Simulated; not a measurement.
# CH₆CuNO: what the fields show

The calculation's input:

```
crystal:
  periodic: [false, false, false]
  atoms:
    - {symbol: Cu, position_ang: [-0.013716, -0.487765, 0.391349]}
    - {symbol: N, position_ang: [0.041318, -0.662187, 2.306859]}
    - {symbol: H, position_ang: [-0.840859, -0.371634, 2.756658]}
    - {symbol: H, position_ang: [0.788533, -0.089695, 2.729402]}
    - {symbol: H, position_ang: [0.214960, -1.635688, 2.603871]}
    - {symbol: O, position_ang: [-0.065593, -0.495952, -1.394094]}
    - {symbol: C, position_ang: [-0.037393, 0.665345, -2.149320]}
    - {symbol: H, position_ang: [-0.914326, 1.356204, -1.996218]}
    - {symbol: H, position_ang: [-0.049636, 0.413242, -3.243161]}
    - {symbol: H, position_ang: [0.876711, 1.308140, -2.005336]}
basis:
  gaussian: {orbitals: def2-TZVP, initial_orbitals: start.molden}
hamiltonian: {xc: pbe0, dispersion: d4}
scf: {omitted_lower_state_checks: [starts]}
output: {orbitals: {seedname: orbitals}}
```

Run with:

```sh
dft run in.yaml --threads 2 --pin off --events-out ev --progress --plain --max-ram 32768MiB --backend cpu
```

Geometry: PBE-D4/def2-SVP.

These are results of RKS PBE0-D4/def2-TZVP, not measurements.

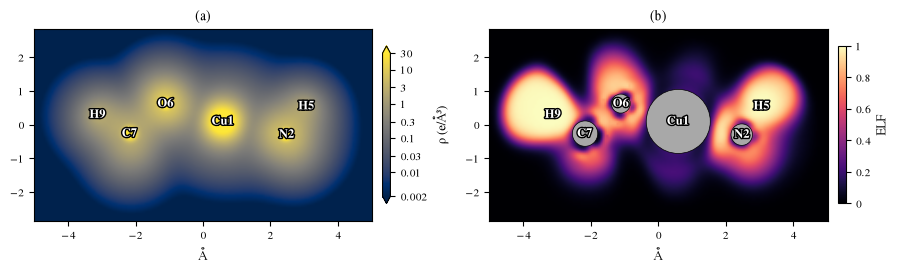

Figure 1. (a) electron density; (b) electron localisation function on the plane of atoms N2, Cu1 and O6. Grey discs cover the atomic cores in the ELF map.

Interpret the plot.

Answer.
- The section cuts through Cu, N, H, O and C sites.
- C–O (1.39 Å): the density is about 2.2 e/Å³ at the midpoint, with its minimum of 1.9 e/Å³ about 0.5 Å from C; the ELF peaks at about 0.85 between the atoms (a shared but strongly polarised pair).
- Cu–O (1.79 Å): ρ is about 0.88 e/Å³ halfway; the ELF peaks at about 0.85 in the valence shell of O, 0.6 Å from its nucleus, and is about 0.20 at the midpoint.
- Cu–N (1.92 Å): ρ is about 0.68 e/Å³ halfway; the ELF peaks at about 0.95 in the valence shell of N, 0.6 Å from its nucleus, and is about 0.25 at the midpoint.
- N–H (1.03 Å): the density is about 2.8 e/Å³ at the midpoint; the ELF climbs to about 1 towards the hydrogen, as it does in any bond to H; a covalent bond by its length.
- C–H (1.12 Å): ρ at the midpoint is about 1.9 e/Å³; the ELF climbs to about 1 towards the hydrogen: an ordinary covalent bond to hydrogen.

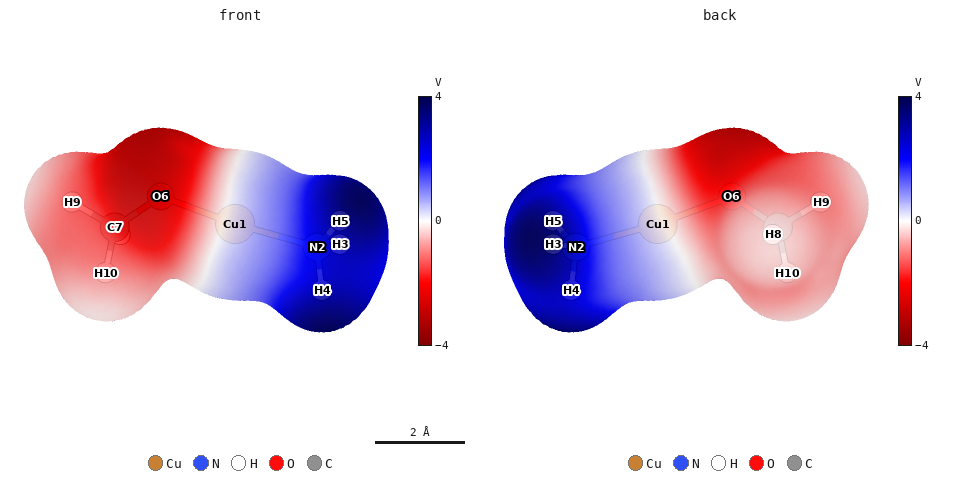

Figure 2. The electrostatic potential painted on the density surface at 0.004 e/bohr³, seen from the front and from behind; red is negative and blue positive.

Where is the surface potential most negative and most positive?

Answer. The most negative region (about −3.2 V, or −74 kcal/mol for a unit charge) lies over O6, the most positive (about +3.8 V, or +88 kcal/mol for a unit charge) over H3, H4 and H5. O6 is a likely acceptor of a hydrogen bond.

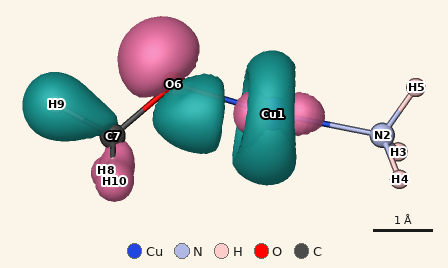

Figure 3. The HOMO−1 at ±0.15 Å⁻³ᐟ² (teal and pink are the two phases), seen across its widest extent.

Describe this orbital and give its energy.

Answer. It lies mainly on Cu1 (about 40 %), O6 (about 40 %) and C7 (about 10 %). Its energy is −5.48 eV.

The PBE0-D4/def2-TZVP single point behind this (10 atoms in its input) took 4 s on 2 threads of AMD EPYC 7R13. The host was shared, so the time is rough. The program was a development build.
